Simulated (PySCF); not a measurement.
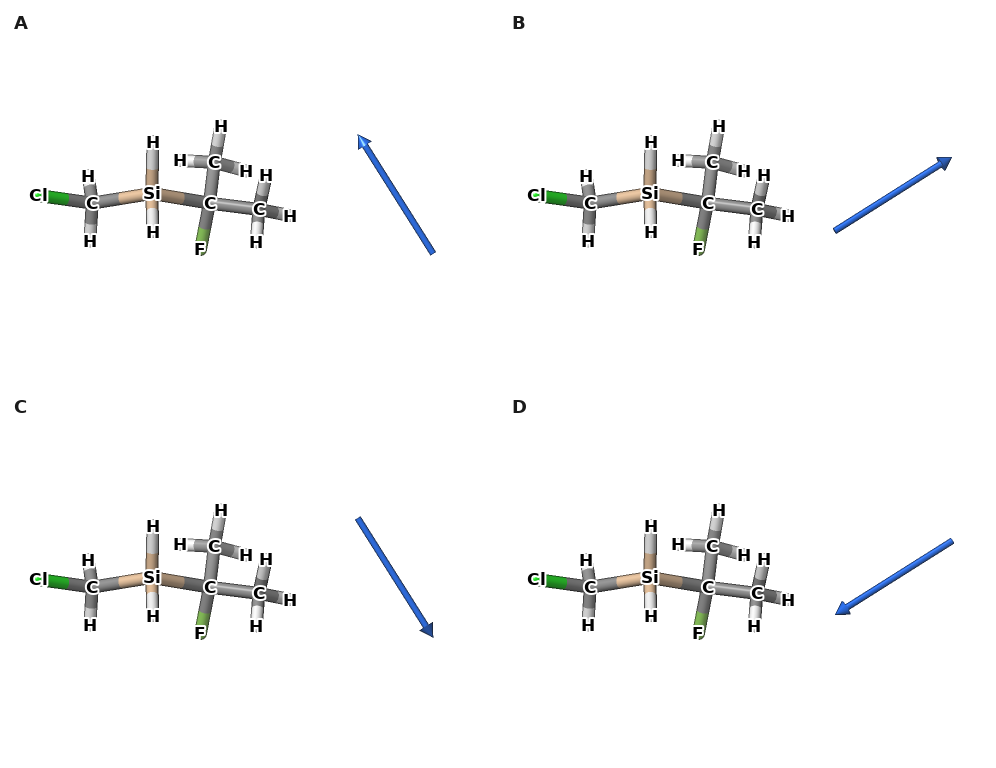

The same molecule four times, each with an arrow. The computed structure is the end point of a GFN2-xTB optimisation. No frequency run is at hand to confirm it as a minimum. Method: ωB97X-D/def2-SVPD, gas phase (PySCF 2.14.0).

Question: Which arrow points along the dipole moment, from the negative to the positive end?

Answer: B. The dipole moment is 2.54 D.

The geometry is semi-empirical. Around Si such bond lengths and angles can be off by a tenth of an ångström or more and by several degrees, and values that hang on the shape move with them.

The TDDFT wB97X-D/def2-SVPD run behind this (17 atoms in its input) needed 2 min on one thread of Arm Neoverse N1, with a peak memory of 1 GiB. The host was shared with other jobs, which can slow a run.
